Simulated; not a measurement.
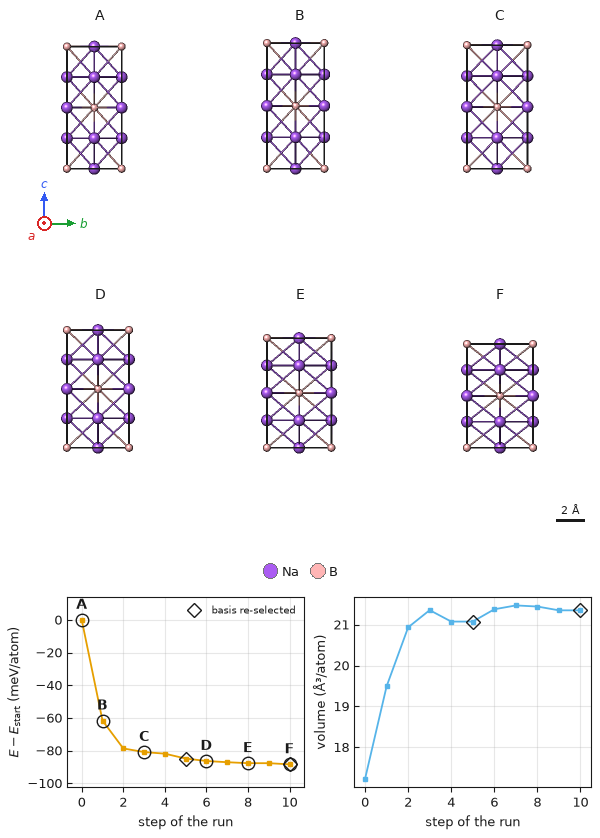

Frames of a relaxation of a crystal of Na3B (built on the TiAl3 (D0_22)_139 type) (coarse preliminary run), marked on the history of the run. Style: ball-and-stick. Shown: the conventional cell (2 times the calculation's cell), along the a axis. Lengths and directions refer to the drawn axes.

Case: TiAl3 (D0_22) type (I4/mmm, No. 139).

All numbers below come from DFT PBE, scalar-relativistic, plane waves, PAW.

Input file:
```yaml
crystal:
  lattice:
    - [-1.9757090549, 1.9757090549, 4.4132721747]
    - [1.9757090549, -1.9757090549, 4.4132721747]
    - [1.9757090549, 1.9757090549, -4.4132721747]
  atoms:
    - { symbol: Na, position: [0.5, 0.5, 0.0] }
    - { symbol: Na, position: [0.25, 0.75, 0.5] }
    - { symbol: Na, position: [0.75, 0.25, 0.5] }
    - { symbol: B, position: [0.0, 0.0, 0.0] }
basis:
  ecutwfc: 420
kpoints:
  mp_grid: { grid: [6, 6, 6] }
hamiltonian:
  xc: pbe
scf:
  occupations: { method: gaussian, width: 0.1 }
  lower_state_search: "off"
output:
  forces: true
  stress: true
  eigenvalues: true
relax:
  adjacent_minimum: "off"
  f_tol: 0.04
  max_steps: 70
  cell: { stress_tol: 0.4 }
```

Command:
```bash
dft run input.yaml --threads 1 --pin off --max-ram 2560MiB --backend cpu --events-out ev --progress --plain --runs-dir out
```

Describe the path.

After 8 accepted moves (10 points after the start) the energy has fallen by 88.4 meV per atom. All forces vanish by symmetry, so only the cell relaxes. Pressure: 6.38 GPa at the start and 0.11 GPa at the end. The SCF was repeated twice at an unchanged geometry on a basis and grid sized afresh for the cell, which shifted the energy by 3.0 meV per atom at most. The atoms keep their places relative to the cell (all moves are under 0.005 Å). Cell: a = b 3.951 → 4.774 Å (+20.8 %), c 8.827 → 7.493 Å (−15.1 %). Volume +23.9 %. Among the contacts that change: Na1–B4 2.794 → 3.376 Å, Na2–Na3 2.794 → 3.376 Å, Na2–B4 2.962 → 3.034 Å, Na1–Na2 2.962 → 3.034 Å. The space group stays I4/mmm (No. 139). Energy changes below include the shifts from bases selected anew. From step 0 to 1: volume +13.1 %, energy −61.6 meV per atom. From step 1 to 3: volume +9.6 %, energy −19.2 meV per atom. From step 3 to 6: energy −5.5 meV per atom. From step 6 to 8: volume +0.3 %, energy −1.3 meV per atom. From step 8 to 10: volume −0.4 %, energy −0.7 meV per atom.

```tsv
step	E − E(0), meV/atom	pressure, GPa	volume, Å³/atom	note
0	0.00	6.38	17.227	
1	-61.64	2.19	19.491	
2	-78.69	0.39	20.934	
3	-80.89	-0.08	21.355	
4	-81.89	0.13	21.075	
5	-84.87	0.37	21.075	same geometry, new basis
6	-86.38	0.10	21.376	
7	-87.12	0.01	21.471	
8	-87.71	0.02	21.444	
9	-87.71	0.05	21.351	
10	-88.42	0.11	21.351	same geometry, new basis
```

The PBE cell relaxation behind this (4 atoms in its input) took 26 s of wall time on one thread of Intel Xeon Platinum 8375C (Ice Lake), with a peak memory of 0.42 GiB. The host was shared with other jobs. The program was a development build.
